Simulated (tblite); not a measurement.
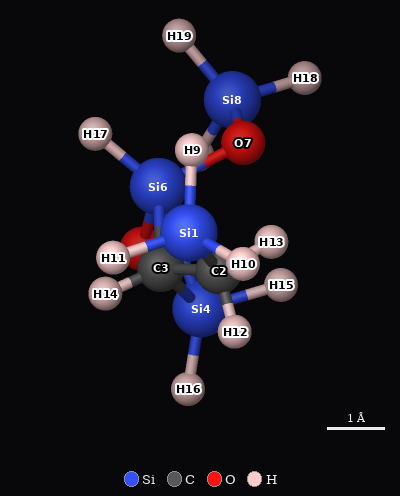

**Figure 1.** The starting structure (ball-and-stick view, seen at an oblique angle; atoms are numbered from 1 in the order of the input).

**Run report: C2H12O2Si4, geometry relaxation (part 1 of 4)**

- system: C2H12O2Si4
- method: GFN2-xTB geometry optimisation, gas phase (tblite 0.8.0)

It belongs to a series of runs on one base structure; here: H on C replaced by CH2SiH3.

### Input
```
{"job": {"kind": "relax", "xc": "GFN2-xTB", "basis": "xTB"}, "charge": 0, "multiplicity": 1}
Si    -2.966400     0.933600     0.535900
C     -1.734000    -0.413200     0.341500
C     -0.796700    -0.277700    -0.817300
Si     0.374000    -1.717600    -0.853600
O      1.496300    -0.648000    -1.563900
Si     0.800300     0.556800    -0.551600
O      1.503200     0.390900     1.005800
Si     3.202000     0.584200     0.762800
H     -2.398300     2.122300     1.171700
H     -4.053000     0.385500     1.411900
H     -3.591700     1.322000    -0.730700
H     -2.303600    -1.374100     0.199600
H     -1.102700    -0.556800     1.268800
H     -1.240100    -0.116400    -1.811900
H      0.752000    -2.067200     0.535100
H     -0.047700    -2.844700    -1.670000
H      0.996600     1.880300    -1.139400
H      3.988600     0.108200     1.900200
H      3.523500     1.981500     0.401100
H      3.592400    -0.238800    -0.399100
```

The first line tells a small driver script what to run in tblite; the rest is the geometry in Å.

Run on 1 CPU thread, shared host.

Launch command:
```bash
OMP_NUM_THREADS=1 python <driver script> task.json out
```

### Log
```
step      E/eV     max force
  0    -695.55506    3.072
  1    -695.91169    2.024
  2    -696.10667    0.952
  3    -696.23506    1.176
  4    -696.37227    0.804
  5    -696.46833    0.670
  6    -696.54083    0.600
  7    -696.60731    0.716
  8    -696.67188    0.620
  9    -696.73247    0.578
 10    -696.78900    0.690
 11    -696.84746    0.668
 12    -696.90605    0.727
 13    -696.95597    0.639
 14    -696.98910    0.353
 15    -697.01142    0.372
 16    -697.03159    0.313
 17    -697.04698    0.321
 18    -697.05808    0.235
 19    -697.06669    0.219
 20    -697.07558    0.224
 21    -697.08631    0.281
 22    -697.09691    0.234
 23    -697.10546    0.211
 24    -697.11319    0.200
 25    -697.12099    0.193
 26    -697.12913    0.232
 27    -697.13743    0.228
 28    -697.14519    0.183
 29    -697.15269    0.214
 30    -697.16040    0.192
 31    -697.16738    0.194
 32    -697.17342    0.197
 33    -697.17895    0.172
 34    -697.18403    0.189
 35    -697.18893    0.177
 36    -697.19385    0.184
 37    -697.19865    0.219
 38    -697.20324    0.222
 39    -697.20797    0.184
 40    -697.21273    0.164
 41    -697.21765    0.150
 42    -697.22097    0.127
 43    -697.22479    0.110
 44    -697.22851    0.162
 45    -697.23272    0.186
 46    -697.23739    0.161
 47    -697.24328    0.176
 48    -697.25055    0.181
 49    -697.25890    0.186
 50    -697.26588    0.171
 51    -697.27117    0.237
 52    -697.27672    0.138
 53    -697.28445    0.136
 54    -697.28760    0.129
 55    -697.29288    0.143
 56    -697.29694    0.130
 57    -697.30165    0.126
 58    -697.30599    0.149
 59    -697.30952    0.161
 60    -697.31306    0.164
 61    -697.31660    0.127
 62    -697.32012    0.152
 63    -697.32282    0.095
 64    -697.32542    0.102
 65    -697.32712    0.133
 66    -697.33091    0.166
 67    -697.33391    0.144
 68    -697.33682    0.115
 69    -697.33920    0.121
 70    -697.34165    0.124
 71    -697.34423    0.118
 72    -697.34720    0.141
 73    -697.35039    0.136
 74    -697.35329    0.154
 75    -697.35463    0.220
 76    -697.35736    0.106
 77    -697.35931    0.101
 78    -697.36295    0.143
 79    -697.36642    0.163
 80    -697.36950    0.141
 81    -697.37220    0.126
 82    -697.37438    0.119
 83    -697.37692    0.157
 84    -697.37989    0.165
 85    -697.38389    0.129
 86    -697.38615    0.119
 87    -697.38872    0.110
 88    -697.39086    0.109
 89    -697.39276    0.103
 90    -697.39412    0.081
 91    -697.39534    0.078
 92    -697.39593    0.100
 93    -697.39638    0.057
 94    -697.39687    0.057
 95    -697.39766    0.046
 96    -697.39806    0.038
 97    -697.39846    0.036
 98    -697.39879    0.038
 99    -697.39913    0.046
100    -697.39944    0.048
101    -697.39973    0.036
102    -697.40006    0.035
103    -697.40044    0.044
104    -697.40086    0.043
105    -697.40127    0.037
106    -697.40165    0.041
107    -697.40207    0.061
108    -697.40259    0.060
109    -697.40333    0.078
110    -697.40429    0.075
111    -697.40527    0.070
112    -697.40596    0.051
113    -697.40630    0.039
114    -697.40651    0.035
115    -697.40667    0.034
116    -697.40697    0.036
117    -697.40720    0.036
118    -697.40746    0.032
119    -697.40765    0.029
120    -697.40784    0.029
121    -697.40804    0.032
122    -697.40823    0.034
123    -697.40837    0.026
124    -697.40844    0.016
125    -697.40850    0.017
126    -697.40858    0.018
127    -697.40866    0.020
128    -697.40872    0.020
129    -697.40876    0.013
130    -697.40879    0.014
131    -697.40882    0.014
132    -697.40887    0.020
133    -697.40893    0.025
134    -697.40900    0.023
135    -697.40905    0.016
136    -697.40909    0.012
137    -697.40912    0.012
138    -697.40915    0.011
139    -697.40920    0.014
140    -697.40925    0.017
141    -697.40929    0.013
142    -697.40932    0.011
143    -697.40934    0.012
144    -697.40938    0.013
145    -697.40941    0.014
146    -697.40945    0.012
147    -697.40948    0.012
148    -697.40952    0.019
149    -697.40958    0.025
150    -697.40967    0.025
151    -697.40977    0.021
152    -697.40985    0.018
153    -697.40992    0.020
154    -697.41002    0.035
155    -697.41019    0.050
156    -697.41045    0.057
157    -697.41072    0.043
158    -697.41089    0.026
159    -697.41101    0.027
160    -697.41111    0.035
161    -697.41127    0.051
162    -697.41153    0.053
163    -697.41203    0.038
164    -697.41228    0.034
165    -697.41242    0.030
166    -697.41256    0.024
167    -697.41265    0.019
168    -697.41277    0.019
169    -697.41285    0.020
170    -697.41296    0.018
171    -697.41306    0.032
172    -697.41317    0.023
173    -697.41329    0.032
174    -697.41344    0.028
175    -697.41361    0.027
176    -697.41375    0.027
177    -697.41392    0.030
178    -697.41410    0.030
179    -697.41429    0.031
180    -697.41452    0.038
181    -697.41480    0.039
182    -697.41510    0.034
183    -697.41534    0.027
184    -697.41535    0.054
185    -697.41558    0.027
186    -697.41565    0.020
187    -697.41581    0.016
188    -697.41590    0.024
189    -697.41606    0.033
190    -697.41619    0.033
191    -697.41633    0.023
192    -697.41642    0.024
193    -697.41654    0.028
194    -697.41668    0.029
195    -697.41686    0.031
196    -697.41702    0.029
197    -697.41718    0.028
198    -697.41735    0.037
199    -697.41761    0.049
200    -697.41787    0.048
201    -697.41817    0.033
202    -697.41834    0.026
203    -697.41843    0.033
204    -697.41847    0.031
205    -697.41858    0.024
206    -697.41867    0.016
207    -697.41878    0.014
208    -697.41886    0.022
209    -697.41895    0.027
210    -697.41902    0.022
211    -697.41912    0.024
212    -697.41923    0.027
213    -697.41936    0.040
214    -697.41949    0.042
215    -697.41963    0.034
216    -697.41980    0.027
217    -697.42003    0.045
218    -697.42030    0.070
219    -697.42059    0.079
220    -697.42089    0.070
221    -697.42122    0.049
222    -697.42152    0.038
223    -697.42176    0.035
224    -697.42191    0.034
225    -697.42205    0.035
226    -697.42217    0.024
227    -697.42228    0.022
228    -697.42231    0.014
229    -697.42234    0.012
230    -697.42237    0.009
```

### Trajectory as extended XYZ (Å, eV, eV/Å), 41 of the 231 frames kept, from step=0 to step=230
```
20
Properties=species:S:1:pos:R:3:forces:R:3 step=0 energy=-695.55506
Si   -2.9664    0.9336    0.5359   -1.3470   0.8280   0.6670
C    -1.7340   -0.4132    0.3415   -0.0220  -1.5440   0.6850
C    -0.7967   -0.2777   -0.8173   -1.4860  -0.5980   0.2190
Si    0.3740   -1.7176   -0.8536    1.0000  -1.8690  -1.0080
O     1.4963   -0.6480   -1.5639   -0.7260  -0.1620   1.4040
Si    0.8003    0.5568   -0.5516    2.3110   1.9670   0.4760
O     1.5032    0.3909    1.0058    1.1990   0.7660  -2.3880
Si    3.2020    0.5842    0.7628   -0.5950  -0.2710  -0.1250
H    -2.3983    2.1223    1.1717    0.0390   0.0410  -0.0260
H    -4.0530    0.3855    1.4119    0.2990   0.2610  -0.2370
H    -3.5917    1.3220   -0.7307    0.0700  -0.0360  -0.0540
H    -2.3036   -1.3741    0.1996    0.3810   0.6120   0.2790
H    -1.1027   -0.5568    1.2688   -0.8160   0.1630  -0.8040
H    -1.2401   -0.1164   -1.8119   -0.0370   0.2790   0.6070
H     0.7520   -2.0672    0.5351    0.0120  -0.2540  -0.4730
H    -0.0477   -2.8447   -1.6700    0.3250   0.0010  -0.0880
H     0.9966    1.8803   -1.1394    0.1600  -0.1710   0.1160
H     3.9886    0.1082    1.9002   -0.4920   0.0590   0.1630
H     3.5235    1.9815    0.4011   -0.2870  -0.2150   0.2550
H     3.5924   -0.2388   -0.3991    0.0150   0.1430   0.3330
20
Properties=species:S:1:pos:R:3:forces:R:3 step=6 energy=-696.54083
Si   -3.0387    0.9801    0.5731    0.0130  -0.1240   0.0310
C    -1.8124   -0.4408    0.3743    0.1910  -0.3650   0.2980
C    -0.7976   -0.3497   -0.7318   -0.2130   0.1520  -0.0480
Si    0.4092   -1.8128   -0.9215   -0.0590   0.0840  -0.1320
O     1.5148   -0.6764   -1.4294   -0.1780  -0.2080  -0.4490
Si    0.8139    0.6325   -0.6258    0.4900   0.0400   0.1840
O     1.6399    0.5384    0.7790   -0.2270   0.2210   0.1750
Si    3.2779    0.5774    0.7317   -0.2330   0.0250  -0.0680
H    -2.3922    2.1490    1.1771   -0.0670  -0.0190  -0.0300
H    -4.0893    0.4211    1.4355   -0.0520   0.2060   0.0020
H    -3.5880    1.3232   -0.7403   -0.0470   0.0550   0.0040
H    -2.3366   -1.3988    0.2539   -0.1500   0.2130   0.0410
H    -1.2074   -0.5544    1.2716   -0.2450   0.0100   0.4090
H    -1.2575   -0.0670   -1.6742   -0.1660  -0.0620  -0.2000
H     0.7745   -2.1652    0.4452    0.0950  -0.4020  -0.0130
H     0.0257   -2.9310   -1.7746    0.3160   0.1920  -0.1100
H     1.0601    1.9531   -1.1849   -0.0650  -0.2000  -0.2050
H     3.8626    0.1098    1.9676   -0.2140  -0.0750   0.3130
H     3.4887    1.9750    0.4534    0.3690   0.4730   0.0000
H     3.6470   -0.2528   -0.3826    0.4420  -0.2150  -0.2020
20
Properties=species:S:1:pos:R:3:forces:R:3 step=12 energy=-696.90605
Si   -3.0625    0.9722    0.5927    0.1510   0.1110  -0.1040
C    -1.8324   -0.4658    0.4767   -0.0170   0.1360  -0.1380
C    -0.8093   -0.3567   -0.6595   -0.0620  -0.1300   0.1860
Si    0.3884   -1.8409   -0.9613   -0.2290   0.1850   0.0550
O     1.4641   -0.7005   -1.5097    0.2850  -0.0290  -0.0950
Si    0.8717    0.6133   -0.6827   -0.7230   0.0200   0.0740
O     1.6948    0.6967    0.7103   -0.1650  -0.2230  -0.1670
Si    3.3241    0.6235    0.7079    0.3250   0.1110   0.0810
H    -2.4220    2.1484    1.1624    0.0790   0.1490   0.0670
H    -4.1507    0.5418    1.4583   -0.1940  -0.0230   0.1180
H    -3.5962    1.3343   -0.7217   -0.0210  -0.0570  -0.0450
H    -2.4208   -1.3765    0.3120    0.1240   0.0030   0.0160
H    -1.3511   -0.5827    1.4538    0.1350  -0.0500  -0.2610
H    -1.3307   -0.0752   -1.5978    0.2330  -0.1930   0.4360
H     0.8183   -2.4074    0.3172    0.0400  -0.0240   0.0030
H     0.2190   -2.9029   -1.9265   -0.0050   0.0430  -0.2680
H     1.0739    1.8923   -1.3371   -0.0730  -0.1290  -0.2370
H     3.6252    0.1161    2.0467   -0.0510   0.0310  -0.0630
H     3.6413    2.0501    0.5075    0.2400  -0.2600  -0.0030
H     3.8498   -0.2694   -0.3522   -0.0720   0.3290   0.3430
20
Properties=species:S:1:pos:R:3:forces:R:3 step=17 energy=-697.04698
Si   -3.0697    0.9987    0.6074   -0.0220   0.0540   0.0590
C    -1.8544   -0.4617    0.5225   -0.0590  -0.0190   0.0640
C    -0.8168   -0.3930   -0.5808    0.0200  -0.0990  -0.1140
Si    0.3800   -1.8538   -0.9878    0.1190  -0.1320   0.0440
O     1.4347   -0.7030   -1.5375   -0.0930   0.1250   0.1210
Si    0.8061    0.6061   -0.6987    0.2750  -0.0050  -0.1660
O     1.7151    0.7209    0.6296    0.0130   0.0840   0.0830
Si    3.3449    0.6667    0.7385   -0.0290   0.0050   0.0240
H    -2.4166    2.1832    1.1680    0.0140   0.0080  -0.0250
H    -4.1971    0.6095    1.4735    0.1010   0.0350  -0.0640
H    -3.6029    1.3223   -0.7246    0.0620  -0.0550   0.0570
H    -2.4389   -1.3661    0.3414   -0.1060  -0.0890   0.0510
H    -1.3761   -0.6057    1.4885    0.1030   0.0230   0.1020
H    -1.3337   -0.1279   -1.5032   -0.0940  -0.0530  -0.2060
H     0.8387   -2.5211    0.2365   -0.0140   0.0830  -0.0240
H     0.3029   -2.8378   -2.0496   -0.1870   0.0550  -0.1450
H     1.0381    1.8076   -1.4768   -0.1740  -0.0050  -0.1080
H     3.4953    0.1281    2.0779    0.0580   0.0090   0.1830
H     3.7980    2.0442    0.5347    0.0110  -0.0230   0.0610
H     3.9473   -0.2067   -0.2626    0.0020   0.0000   0.0020
20
Properties=species:S:1:pos:R:3:forces:R:3 step=23 energy=-697.10546
Si   -3.0403    1.0104    0.6223    0.0510  -0.0850  -0.0050
C    -1.8502   -0.4770    0.5353    0.0890   0.0000  -0.0330
C    -0.8246   -0.4292   -0.5971    0.0630   0.0820   0.0300
Si    0.3854   -1.8771   -1.0064    0.0320   0.0630  -0.0760
O     1.4421   -0.7044   -1.5287   -0.0090  -0.1310   0.0370
Si    0.8097    0.6049   -0.7215   -0.1090  -0.0710   0.0180
O     1.7182    0.7587    0.6171   -0.0380   0.0910  -0.1860
Si    3.3461    0.6735    0.7912   -0.1480  -0.0150   0.0000
H    -2.3992    2.2091    1.1628    0.0450  -0.0130  -0.0130
H    -4.1827    0.6400    1.4680    0.0500   0.0120   0.0480
H    -3.5764    1.2940   -0.7101    0.0300   0.0200  -0.0700
H    -2.4644   -1.3760    0.3912    0.0960   0.0670   0.0380
H    -1.3425   -0.6026    1.4948    0.0100  -0.0050  -0.0610
H    -1.3523   -0.1907   -1.5282   -0.0100  -0.0020   0.0430
H     0.8544   -2.5245    0.2239   -0.0070  -0.0200  -0.1530
H     0.2306   -2.7750   -2.1474   -0.0620   0.0880   0.1350
H     0.9395    1.7801   -1.5764   -0.0540  -0.1180   0.1270
H     3.4880    0.1503    2.1452   -0.0330   0.0290   0.0230
H     3.8514    2.0243    0.5768   -0.0080   0.1450   0.0970
H     3.9620   -0.1780   -0.2159    0.0130  -0.1370   0.0030
20
Properties=species:S:1:pos:R:3:forces:R:3 step=29 energy=-697.15269
Si   -3.0019    1.0116    0.6277    0.0720  -0.0030  -0.0310
C    -1.8217   -0.4823    0.5621    0.0250  -0.0630   0.0200
C    -0.8263   -0.4619   -0.5957   -0.0560   0.0330   0.0330
Si    0.3785   -1.8944   -1.0477   -0.1010  -0.0010  -0.0540
O     1.4633   -0.7381   -1.5148    0.0260  -0.0720  -0.0960
Si    0.7846    0.5746   -0.7634   -0.0120   0.1140   0.0880
O     1.7358    0.8822    0.5076    0.0160  -0.0420   0.1050
Si    3.3318    0.6989    0.8276    0.0530   0.0500   0.0310
H    -2.3587    2.2169    1.1419    0.0980   0.0400   0.0010
H    -4.1415    0.6936    1.4926    0.0000  -0.0450   0.0500
H    -3.5233    1.2718   -0.7159    0.0040   0.0040  -0.0480
H    -2.4527   -1.3719    0.4584    0.0560  -0.0470  -0.0440
H    -1.3043   -0.6034    1.5153    0.0820   0.0600  -0.0310
H    -1.3884   -0.2462   -1.5130    0.0210   0.0500   0.0420
H     0.8791   -2.5978    0.1164    0.0550  -0.1750   0.1110
H     0.1398   -2.6935   -2.2318   -0.0670  -0.1050  -0.0410
H     0.8150    1.7086   -1.6543    0.0020   0.1640  -0.1180
H     3.3989    0.2011    2.2087   -0.1290   0.0200  -0.1470
H     3.8967    2.0449    0.6969   -0.0480  -0.0120   0.0180
H     3.9900   -0.2037   -0.1216   -0.0960   0.0300   0.1130
20
Properties=species:S:1:pos:R:3:forces:R:3 step=34 energy=-697.18403
Si   -2.9662    1.0129    0.6246    0.0120   0.0160   0.0330
C    -1.7949   -0.4919    0.5810    0.0150   0.0640  -0.0290
C    -0.8212   -0.4658   -0.5898    0.0490  -0.0620  -0.0480
Si    0.3600   -1.9154   -1.0692    0.0080  -0.0300   0.0290
O     1.4583   -0.7599   -1.5175   -0.0630   0.1110   0.0150
Si    0.7791    0.5796   -0.7855    0.0380  -0.0100  -0.1340
O     1.7399    0.9428    0.4628   -0.0670  -0.0320  -0.0280
Si    3.3178    0.7346    0.8433   -0.0850   0.0250   0.0360
H    -2.2969    2.2200    1.1224    0.0210  -0.0640  -0.0550
H    -4.0962    0.7074    1.5189    0.0760   0.0110  -0.0660
H    -3.4844    1.2619   -0.7325    0.0370  -0.0300   0.1300
H    -2.4135   -1.3905    0.4810    0.0480  -0.0020   0.0790
H    -1.2476   -0.5851    1.5193   -0.0180  -0.0160   0.0240
H    -1.4044   -0.2464   -1.4917    0.0340   0.0220  -0.0310
H     0.8946   -2.6908    0.0526   -0.0790   0.0290  -0.0970
H     0.0568   -2.6878   -2.2671   -0.0130  -0.0020   0.0700
H     0.7512    1.7074   -1.7049    0.0600  -0.0410   0.0350
H     3.2941    0.2311    2.2086   -0.0780  -0.0520   0.1640
H     3.8976    2.0745    0.7768   -0.0020   0.0040  -0.0760
H     3.9710   -0.2279   -0.0361    0.0080   0.0570  -0.0490
```

Cost: the GFN2-xTB geometry optimisation behind this (20 atoms in its input) took 2.2 s of wall time on one thread of Arm Neoverse V2, with a peak memory of 0.18 GiB. The machine was shared with other jobs.
